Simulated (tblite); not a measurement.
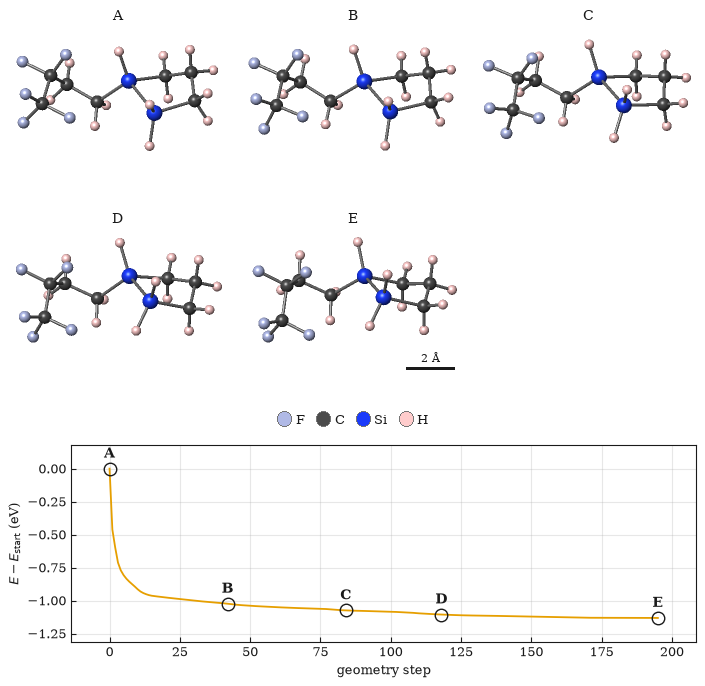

Frames of a relaxation of C$_{7}$H$_{13}$F$_{5}$Si$_{2}$, marked on the history of the run. Style: ball-and-stick. Shown from a free direction.

Computed with GFN2-xTB geometry optimisation, gas phase (tblite 0.8.0). 

### What happens along the run?

The largest move after the best rigid fit is that of an H atom, 1.70 Å. Largest moves by element: H 1.70 Å, F 1.16 Å, Si 0.90 Å, C 0.66 Å. Some distances before and after: C–Si 1.856 → 1.922 Å, Si–Si 2.256 → 2.317 Å, C–C 1.473 → 1.530 Å, C–F 1.384 → 1.330 Å. Among the angles between lasting bonds that change: C–Si–Si 111.5° → 122.6°, C–Si–H 114.4° → 104.3°, Si–Si–H 111.8° → 120.8°. Among other motions, torsion angles change about C–Si by about 40°. After 195 geometry steps the energy has fallen by 1.132 eV. Cost: 4.9 s on 2 threads of Intel(R) Xeon(R) Platinum 8375C CPU @ 2.90GHz (shared host). From step 0 to 42: an H atom moves most (0.45 Å), energy −1.024 eV. From step 42 to 84: an H atom moves most (0.60 Å), energy −0.050 eV. From step 84 to 118: an H atom moves most (0.57 Å), energy −0.031 eV. From step 118 to 195: an H atom moves most (0.41 Å), energy −0.026 eV.
